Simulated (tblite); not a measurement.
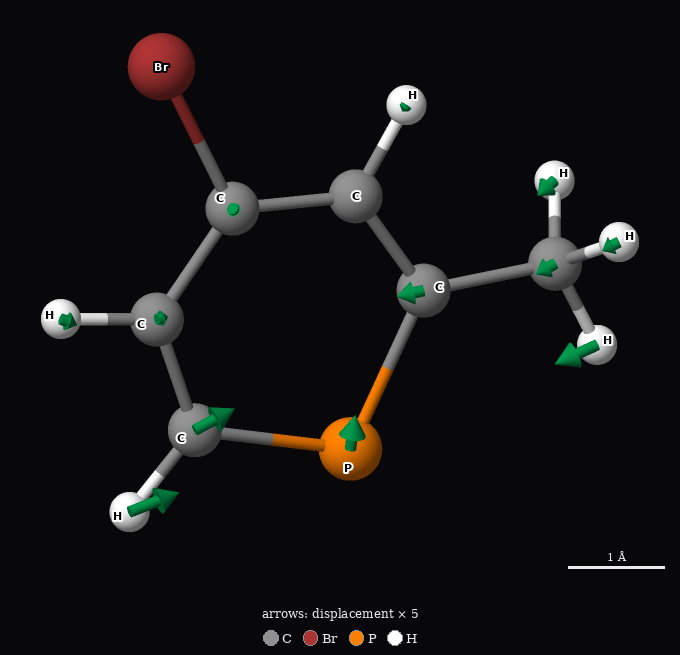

This is a relaxation of C6H6BrP. The starting structure is drawn; green arrows show the displacements, magnified 5 times. The two geometries are superimposed by the best rigid fit.

The picture is a ball-and-stick view, seen at a tilt.

The calculation used tblite 0.8.0, GFN2-xTB geometry optimisation, gas phase. 

**Describe the change and its energy.**

The atom that moves furthest after the best rigid fit is an H atom (0.12 Å). Largest moves by element: H 0.12 Å, C 0.10 Å, P 0.08 Å. Br stays in place. Near-neighbour distances that change, for instance: C–P 1.854 → 1.748 Å, C–P 1.827 → 1.734 Å, C–C 1.405 → 1.385 Å, C–H 1.100 → 1.083 Å. Among the angles between lasting bonds that change: C–C–C 124.9° → 122.0°, C–C–P 121.0° → 123.9°, C–C–C 126.4° → 123.6°. Over 24 geometry steps the energy falls by 7.45 kcal/mol. Cost: 0.29 s on 1 thread of Arm Neoverse N1, on a shared host.
